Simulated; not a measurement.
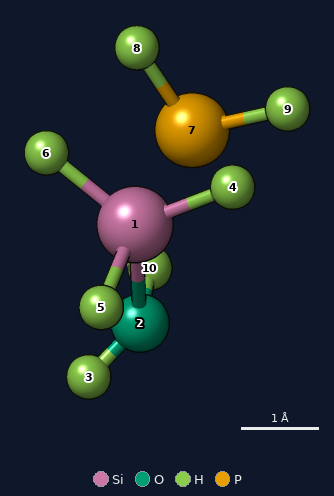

Fig. 1: The starting structure (ball-and-stick view, seen at an oblique angle; atoms are numbered from 1 in the order of the input).

## SiPH7O: molecular dynamics (part 1 of 3)

System: SiPH7O.
Method: RKS PBE0-D4/def2-SVP.

It belongs to a series of runs on one base structure; here: dynamics from the highest image of the converged band. Figures and captions count atoms from 1; the log counts them from 0 in places.

**Input file**
```yaml
crystal:
  periodic: [false, false, false]
  atoms:
    - { symbol: Si, position_ang: [0.017491, -0.21072, -0.00432] }
    - { symbol: O, position_ang: [0.074628, -0.035893, 1.845209] }
    - { symbol: H, position_ang: [-0.689346, 0.295335, 2.349713] }
    - { symbol: H, position_ang: [1.24495, 0.083025, -0.78817] }
    - { symbol: H, position_ang: [-0.7577, 1.087701, -0.060605] }
    - { symbol: H, position_ang: [-0.94226, -1.192855, -0.577983] }
    - { symbol: P, position_ang: [1.357739, -2.450496, 1.102094] }
    - { symbol: H, position_ang: [0.75089, -3.082543, -0.016399] }
    - { symbol: H, position_ang: [2.513597, -1.980669, 0.419231] }
    - { symbol: H, position_ang: [0.451509, -1.024385, 1.99433] }
basis:
  gaussian: { orbitals: def2-SVP }
hamiltonian:
  xc: pbe0
  dispersion: d4
md:
  timestep: 0.5
  n_steps: 200
  ensemble: nve
  temperature: 100.0
  initial_velocities: maxwell_boltzmann
  seed: 6236
```

Machine: 2 threads of Arm Neoverse V1, 24 GiB of memory available, shared host.

Command:
```bash
dft run input.yaml --threads 2 --pin off --max-ram 3072MiB --backend cpu --events-out ev --progress --plain --runs-dir out
```

**Log**
```
Engine: dft, aarch64-unknown-linux-gnu
Functional definition: PBE0
  parameter a = 0.25
  parameter kappa = 0.804
  parameter beta = 0.06672455060314922
  exchange = (1 - a)*pbe_x(kappa = kappa, mu = beta*pi^2/3) + a*exact_x
  correlation = pbe_c(beta = beta)
875 factors; integrals over basis functions are off by at most 4.0e-4 eV
mean field evaluation 1: about -19307.2170 eV, gradient 3.5e1 eV
mean field evaluation 2: about -19305.4610 eV, gradient 4.8e1 eV
mean field evaluation 4: about -19309.4825 eV, gradient 1.3e0 eV
mean field evaluation 8: about -19309.4856 eV, gradient 7.7e-3 eV
mean field -19309.48561531 eV, -709.6105079232 hartree, gradient 1.7e-5 eV, S^2 0.000000; 0 other end points of the search recorded, 0 dependent functions left out
the calculation of the forces begins
reference -19309.48564007 eV, -709.6105088331 hartree; 22, 22 occupied and 63, 63 virtual orbitals, 875 factors
md step     0: t =     0.00 fs  T =   100.0 K  F+E_penalty+E_count = -19309.64616896 eV  E_kin = 0.103408 eV  conserved = -19309.54276096 eV  (23 SCF iters)
these checks for a lower state are left out or cut short: starts, cluster_reference, orbital_swaps, neighbouring_geometries, increment
875 factors; integrals over basis functions are off by at most 4.0e-4 eV
mean field evaluation 16: about -19309.4872 eV, gradient 6.4e-4 eV
mean field -19309.48415227 eV, -709.6104541575 hartree, gradient 2.6e-5 eV, S^2 0.000000; 0 other end points of the search recorded, 0 dependent functions left out
the calculation of the forces begins
reference -19309.48417704 eV, -709.6104550679 hartree; 22, 22 occupied and 63, 63 virtual orbitals, 875 factors
md step     1: t =     0.50 fs  T =    98.6 K  F+E_penalty+E_count = -19309.64469339 eV  E_kin = 0.101947 eV  conserved = -19309.54274666 eV  (24 SCF iters)
[... from here on the SCF iterations and repeated set-up lines of each step are left out, up to the last step ...]
md step     2: t =     1.00 fs  T =    94.8 K  F+E_penalty+E_count = -19309.64072111 eV  E_kin = 0.098011 eV  conserved = -19309.54270978 eV  (24 SCF iters)
md step     3: t =     1.50 fs  T =    89.1 K  F+E_penalty+E_count = -19309.63483385 eV  E_kin = 0.092177 eV  conserved = -19309.54265720 eV  (24 SCF iters)
md step     4: t =     2.00 fs  T =    82.5 K  F+E_penalty+E_count = -19309.62786066 eV  E_kin = 0.085262 eV  conserved = -19309.54259870 eV  (24 SCF iters)
md step     5: t =     2.50 fs  T =    75.6 K  F+E_penalty+E_count = -19309.62072280 eV  E_kin = 0.078177 eV  conserved = -19309.54254542 eV  (22 SCF iters)
md step     6: t =     3.00 fs  T =    69.4 K  F+E_penalty+E_count = -19309.61426225 eV  E_kin = 0.071756 eV  conserved = -19309.54250665 eV  (22 SCF iters)
md step     7: t =     3.50 fs  T =    64.4 K  F+E_penalty+E_count = -19309.60909294 eV  E_kin = 0.066605 eV  conserved = -19309.54248837 eV  (22 SCF iters)
md step     8: t =     4.00 fs  T =    60.9 K  F+E_penalty+E_count = -19309.60550446 eV  E_kin = 0.063012 eV  conserved = -19309.54249271 eV  (22 SCF iters)
md step     9: t =     4.50 fs  T =    58.9 K  F+E_penalty+E_count = -19309.60343358 eV  E_kin = 0.060917 eV  conserved = -19309.54251674 eV  (22 SCF iters)
md step    10: t =     5.00 fs  T =    58.0 K  F+E_penalty+E_count = -19309.60250758 eV  E_kin = 0.059953 eV  conserved = -19309.54255432 eV  (24 SCF iters)
md step    11: t =     5.50 fs  T =    57.6 K  F+E_penalty+E_count = -19309.60214042 eV  E_kin = 0.059543 eV  conserved = -19309.54259772 eV  (24 SCF iters)
md step    12: t =     6.00 fs  T =    57.1 K  F+E_penalty+E_count = -19309.60165831 eV  E_kin = 0.059020 eV  conserved = -19309.54263827 eV  (24 SCF iters)
md step    13: t =     6.50 fs  T =    55.9 K  F+E_penalty+E_count = -19309.60043387 eV  E_kin = 0.057766 eV  conserved = -19309.54266835 eV  (24 SCF iters)
md step    14: t =     7.00 fs  T =    53.5 K  F+E_penalty+E_count = -19309.59800766 eV  E_kin = 0.055326 eV  conserved = -19309.54268175 eV  (24 SCF iters)
md step    15: t =     7.50 fs  T =    49.8 K  F+E_penalty+E_count = -19309.59418556 eV  E_kin = 0.051511 eV  conserved = -19309.54267489 eV  (24 SCF iters)
md step    16: t =     8.00 fs  T =    44.9 K  F+E_penalty+E_count = -19309.58909657 eV  E_kin = 0.046449 eV  conserved = -19309.54264724 eV  (24 SCF iters)
md step    17: t =     8.50 fs  T =    39.3 K  F+E_penalty+E_count = -19309.58319728 eV  E_kin = 0.040595 eV  conserved = -19309.54260257 eV  (24 SCF iters)
md step    18: t =     9.00 fs  T =    33.5 K  F+E_penalty+E_count = -19309.57720830 eV  E_kin = 0.034659 eV  conserved = -19309.54254927 eV  (22 SCF iters)
md step    19: t =     9.50 fs  T =    28.5 K  F+E_penalty+E_count = -19309.57198036 eV  E_kin = 0.029482 eV  conserved = -19309.54249840 eV  (24 SCF iters)
md step    20: t =    10.00 fs  T =    25.0 K  F+E_penalty+E_count = -19309.56831418 eV  E_kin = 0.025851 eV  conserved = -19309.54246285 eV  (21 SCF iters)
md step    21: t =    10.50 fs  T =    23.5 K  F+E_penalty+E_count = -19309.56677139 eV  E_kin = 0.024320 eV  conserved = -19309.54245094 eV  (22 SCF iters)
md step    22: t =    11.00 fs  T =    24.2 K  F+E_penalty+E_count = -19309.56754023 eV  E_kin = 0.025075 eV  conserved = -19309.54246538 eV  (22 SCF iters)
md step    23: t =    11.50 fs  T =    27.0 K  F+E_penalty+E_count = -19309.57039214 eV  E_kin = 0.027890 eV  conserved = -19309.54250244 eV  (21 SCF iters)
md step    24: t =    12.00 fs  T =    31.1 K  F+E_penalty+E_count = -19309.57474120 eV  E_kin = 0.032188 eV  conserved = -19309.54255301 eV  (22 SCF iters)
md step    25: t =    12.50 fs  T =    36.0 K  F+E_penalty+E_count = -19309.57978453 eV  E_kin = 0.037179 eV  conserved = -19309.54260595 eV  (24 SCF iters)
md step    26: t =    13.00 fs  T =    40.6 K  F+E_penalty+E_count = -19309.58467829 eV  E_kin = 0.042028 eV  conserved = -19309.54265074 eV  (24 SCF iters)
md step    27: t =    13.50 fs  T =    44.5 K  F+E_penalty+E_count = -19309.58870520 eV  E_kin = 0.046026 eV  conserved = -19309.54267951 eV  (24 SCF iters)
md step    28: t =    14.00 fs  T =    47.1 K  F+E_penalty+E_count = -19309.59140002 eV  E_kin = 0.048712 eV  conserved = -19309.54268833 eV  (24 SCF iters)
md step    29: t =    14.50 fs  T =    48.3 K  F+E_penalty+E_count = -19309.59261429 eV  E_kin = 0.049937 eV  conserved = -19309.54267721 eV  (24 SCF iters)
md step    30: t =    15.00 fs  T =    48.2 K  F+E_penalty+E_count = -19309.59251642 eV  E_kin = 0.049866 eV  conserved = -19309.54265045 eV  (24 SCF iters)
md step    31: t =    15.50 fs  T =    47.3 K  F+E_penalty+E_count = -19309.59152865 eV  E_kin = 0.048915 eV  conserved = -19309.54261386 eV  (22 SCF iters)
md step    32: t =    16.00 fs  T =    46.1 K  F+E_penalty+E_count = -19309.59022250 eV  E_kin = 0.047646 eV  conserved = -19309.54257646 eV  (22 SCF iters)
md step    33: t =    16.50 fs  T =    45.1 K  F+E_penalty+E_count = -19309.58918442 eV  E_kin = 0.046638 eV  conserved = -19309.54254629 eV  (21 SCF iters)
md step    34: t =    17.00 fs  T =    44.8 K  F+E_penalty+E_count = -19309.58888849 eV  E_kin = 0.046359 eV  conserved = -19309.54252950 eV  (21 SCF iters)
md step    35: t =    17.50 fs  T =    45.5 K  F+E_penalty+E_count = -19309.58959903 eV  E_kin = 0.047070 eV  conserved = -19309.54252904 eV  (21 SCF iters)
md step    36: t =    18.00 fs  T =    47.2 K  F+E_penalty+E_count = -19309.59132463 eV  E_kin = 0.048780 eV  conserved = -19309.54254467 eV  (22 SCF iters)
md step    37: t =    18.50 fs  T =    49.6 K  F+E_penalty+E_count = -19309.59382760 eV  E_kin = 0.051256 eV  conserved = -19309.54257137 eV  (22 SCF iters)
md step    38: t =    19.00 fs  T =    52.3 K  F+E_penalty+E_count = -19309.59668965 eV  E_kin = 0.054086 eV  conserved = -19309.54260358 eV  (22 SCF iters)
md step    39: t =    19.50 fs  T =    54.9 K  F+E_penalty+E_count = -19309.59940626 eV  E_kin = 0.056772 eV  conserved = -19309.54263412 eV  (24 SCF iters)
md step    40: t =    20.00 fs  T =    56.9 K  F+E_penalty+E_count = -19309.60149760 eV  E_kin = 0.058841 eV  conserved = -19309.54265649 eV  (24 SCF iters)
md step    41: t =    20.50 fs  T =    58.0 K  F+E_penalty+E_count = -19309.60261201 eV  E_kin = 0.059945 eV  conserved = -19309.54266673 eV  (24 SCF iters)
md step    42: t =    21.00 fs  T =    58.0 K  F+E_penalty+E_count = -19309.60260078 eV  E_kin = 0.059939 eV  conserved = -19309.54266143 eV  (24 SCF iters)
md step    43: t =    21.50 fs  T =    57.0 K  F+E_penalty+E_count = -19309.60155908 eV  E_kin = 0.058918 eV  conserved = -19309.54264156 eV  (24 SCF iters)
md step    44: t =    22.00 fs  T =    55.3 K  F+E_penalty+E_count = -19309.59981097 eV  E_kin = 0.057200 eV  conserved = -19309.54261141 eV  (24 SCF iters)
md step    45: t =    22.50 fs  T =    53.4 K  F+E_penalty+E_count = -19309.59784024 eV  E_kin = 0.055262 eV  conserved = -19309.54257828 eV  (22 SCF iters)
md step    46: t =    23.00 fs  T =    51.9 K  F+E_penalty+E_count = -19309.59617480 eV  E_kin = 0.053624 eV  conserved = -19309.54255079 eV  (22 SCF iters)
md step    47: t =    23.50 fs  T =    51.0 K  F+E_penalty+E_count = -19309.59525183 eV  E_kin = 0.052716 eV  conserved = -19309.54253630 eV  (21 SCF iters)
md step    48: t =    24.00 fs  T =    51.0 K  F+E_penalty+E_count = -19309.59530379 eV  E_kin = 0.052765 eV  conserved = -19309.54253835 eV  (21 SCF iters)
md step    49: t =    24.50 fs  T =    52.0 K  F+E_penalty+E_count = -19309.59630272 eV  E_kin = 0.053748 eV  conserved = -19309.54255500 eV  (22 SCF iters)
md step    50: t =    25.00 fs  T =    53.6 K  F+E_penalty+E_count = -19309.59798478 eV  E_kin = 0.055403 eV  conserved = -19309.54258128 eV  (22 SCF iters)
md step    51: t =    25.50 fs  T =    55.4 K  F+E_penalty+E_count = -19309.59993820 eV  E_kin = 0.057330 eV  conserved = -19309.54260869 eV  (22 SCF iters)
md step    52: t =    26.00 fs  T =    57.2 K  F+E_penalty+E_count = -19309.60173092 eV  E_kin = 0.059101 eV  conserved = -19309.54262958 eV  (24 SCF iters)
md step    53: t =    26.50 fs  T =    58.4 K  F+E_penalty+E_count = -19309.60303095 eV  E_kin = 0.060392 eV  conserved = -19309.54263869 eV  (24 SCF iters)
md step    54: t =    27.00 fs  T =    59.0 K  F+E_penalty+E_count = -19309.60369079 eV  E_kin = 0.061057 eV  conserved = -19309.54263401 eV  (24 SCF iters)
md step    55: t =    27.50 fs  T =    59.1 K  F+E_penalty+E_count = -19309.60378055 eV  E_kin = 0.061164 eV  conserved = -19309.54261678 eV  (24 SCF iters)
md step    56: t =    28.00 fs  T =    59.0 K  F+E_penalty+E_count = -19309.60356953 eV  E_kin = 0.060979 eV  conserved = -19309.54259081 eV  (24 SCF iters)
md step    57: t =    28.50 fs  T =    58.9 K  F+E_penalty+E_count = -19309.60346515 eV  E_kin = 0.060903 eV  conserved = -19309.54256176 eV  (22 SCF iters)
md step    58: t =    29.00 fs  T =    59.4 K  F+E_penalty+E_count = -19309.60392148 eV  E_kin = 0.061385 eV  conserved = -19309.54253636 eV  (22 SCF iters)
md step    59: t =    29.50 fs  T =    60.7 K  F+E_penalty+E_count = -19309.60533160 eV  E_kin = 0.062810 eV  conserved = -19309.54252149 eV  (22 SCF iters)
md step    60: t =    30.00 fs  T =    63.2 K  F+E_penalty+E_count = -19309.60792116 eV  E_kin = 0.065399 eV  conserved = -19309.54252248 eV  (21 SCF iters)
md step    61: t =    30.50 fs  T =    66.8 K  F+E_penalty+E_count = -19309.61166678 eV  E_kin = 0.069125 eV  conserved = -19309.54254172 eV  (23 SCF iters)
md step    62: t =    31.00 fs  T =    71.3 K  F+E_penalty+E_count = -19309.61626425 eV  E_kin = 0.073687 eV  conserved = -19309.54257700 eV  (23 SCF iters)
md step    63: t =    31.50 fs  T =    76.0 K  F+E_penalty+E_count = -19309.62116982 eV  E_kin = 0.078549 eV  conserved = -19309.54262113 eV  (24 SCF iters)
md step    64: t =    32.00 fs  T =    80.3 K  F+E_penalty+E_count = -19309.62572139 eV  E_kin = 0.083060 eV  conserved = -19309.54266115 eV  (24 SCF iters)
md step    65: t =    32.50 fs  T =    83.8 K  F+E_penalty+E_count = -19309.62933120 eV  E_kin = 0.086647 eV  conserved = -19309.54268428 eV  (24 SCF iters)
md step    66: t =    33.00 fs  T =    86.1 K  F+E_penalty+E_count = -19309.63169165 eV  E_kin = 0.089013 eV  conserved = -19309.54267908 eV  (25 SCF iters)
md step    67: t =    33.50 fs  T =    87.3 K  F+E_penalty+E_count = -19309.63293279 eV  E_kin = 0.090288 eV  conserved = -19309.54264435 eV  (25 SCF iters)
md step    68: t =    34.00 fs  T =    88.0 K  F+E_penalty+E_count = -19309.63363584 eV  E_kin = 0.091046 eV  conserved = -19309.54259031 eV  (25 SCF iters)
md step    69: t =    34.50 fs  T =    89.1 K  F+E_penalty+E_count = -19309.63466500 eV  E_kin = 0.092127 eV  conserved = -19309.54253768 eV  (25 SCF iters)
md step    70: t =    35.00 fs  T =    91.2 K  F+E_penalty+E_count = -19309.63684870 eV  E_kin = 0.094341 eV  conserved = -19309.54250806 eV  (25 SCF iters)
md step    71: t =    35.50 fs  T =    94.9 K  F+E_penalty+E_count = -19309.64064596 eV  E_kin = 0.098131 eV  conserved = -19309.54251495 eV  (25 SCF iters)
md step    72: t =    36.00 fs  T =   100.0 K  F+E_penalty+E_count = -19309.64595559 eV  E_kin = 0.103402 eV  conserved = -19309.54255401 eV  (25 SCF iters)
md step    73: t =    36.50 fs  T =   106.0 K  F+E_penalty+E_count = -19309.65217714 eV  E_kin = 0.109570 eV  conserved = -19309.54260756 eV  (25 SCF iters)
md step    74: t =    37.00 fs  T =   112.0 K  F+E_penalty+E_count = -19309.65847884 eV  E_kin = 0.115825 eV  conserved = -19309.54265423 eV  (25 SCF iters)
md step    75: t =    37.50 fs  T =   117.4 K  F+E_penalty+E_count = -19309.66412798 eV  E_kin = 0.121449 eV  conserved = -19309.54267861 eV  (24 SCF iters)
md step    76: t =    38.00 fs  T =   121.9 K  F+E_penalty+E_count = -19309.66872970 eV  E_kin = 0.126053 eV  conserved = -19309.54267711 eV  (24 SCF iters)
md step    77: t =    38.50 fs  T =   125.4 K  F+E_penalty+E_count = -19309.67229182 eV  E_kin = 0.129636 eV  conserved = -19309.54265587 eV  (24 SCF iters)
md step    78: t =    39.00 fs  T =   128.1 K  F+E_penalty+E_count = -19309.67513422 eV  E_kin = 0.132508 eV  conserved = -19309.54262636 eV  (24 SCF iters)
md step    79: t =    39.50 fs  T =   130.7 K  F+E_penalty+E_count = -19309.67771184 eV  E_kin = 0.135112 eV  conserved = -19309.54260034 eV  (24 SCF iters)
md step    80: t =    40.00 fs  T =   133.3 K  F+E_penalty+E_count = -19309.68042852 eV  E_kin = 0.137842 eV  conserved = -19309.54258662 eV  (24 SCF iters)
md step    81: t =    40.50 fs  T =   136.3 K  F+E_penalty+E_count = -19309.68349508 eV  E_kin = 0.140905 eV  conserved = -19309.54258958 eV  (24 SCF iters)
md step    82: t =    41.00 fs  T =   139.5 K  F+E_penalty+E_count = -19309.68685758 eV  E_kin = 0.144249 eV  conserved = -19309.54260838 eV  (24 SCF iters)
md step    83: t =    41.50 fs  T =   142.7 K  F+E_penalty+E_count = -19309.69020765 eV  E_kin = 0.147569 eV  conserved = -19309.54263868 eV  (24 SCF iters)
md step    84: t =    42.00 fs  T =   145.4 K  F+E_penalty+E_count = -19309.69306955 eV  E_kin = 0.150400 eV  conserved = -19309.54266974 eV  (23 SCF iters)
md step    85: t =    42.50 fs  T =   147.3 K  F+E_penalty+E_count = -19309.69496865 eV  E_kin = 0.152281 eV  conserved = -19309.54268783 eV  (23 SCF iters)
md step    86: t =    43.00 fs  T =   147.9 K  F+E_penalty+E_count = -19309.69564903 eV  E_kin = 0.152970 eV  conserved = -19309.54267946 eV  (23 SCF iters)
md step    87: t =    43.50 fs  T =   147.6 K  F+E_penalty+E_count = -19309.69528074 eV  E_kin = 0.152643 eV  conserved = -19309.54263751 eV  (23 SCF iters)
md step    88: t =    44.00 fs  T =   147.0 K  F+E_penalty+E_count = -19309.69455365 eV  E_kin = 0.151984 eV  conserved = -19309.54256968 eV  (23 SCF iters)
md step    89: t =    44.50 fs  T =   147.0 K  F+E_penalty+E_count = -19309.69454516 eV  E_kin = 0.152045 eV  conserved = -19309.54250051 eV  (24 SCF iters)
md step    90: t =    45.00 fs  T =   148.8 K  F+E_penalty+E_count = -19309.69633384 eV  E_kin = 0.153871 eV  conserved = -19309.54246332 eV  (24 SCF iters)
md step    91: t =    45.50 fs  T =   152.8 K  F+E_penalty+E_count = -19309.70049074 eV  E_kin = 0.158009 eV  conserved = -19309.54248209 eV  (24 SCF iters)
md step    92: t =    46.00 fs  T =   158.8 K  F+E_penalty+E_count = -19309.70672205 eV  E_kin = 0.164167 eV  conserved = -19309.54255518 eV  (24 SCF iters)
md step    93: t =    46.50 fs  T =   165.6 K  F+E_penalty+E_count = -19309.71390655 eV  E_kin = 0.171254 eV  conserved = -19309.54265213 eV  (24 SCF iters)
```
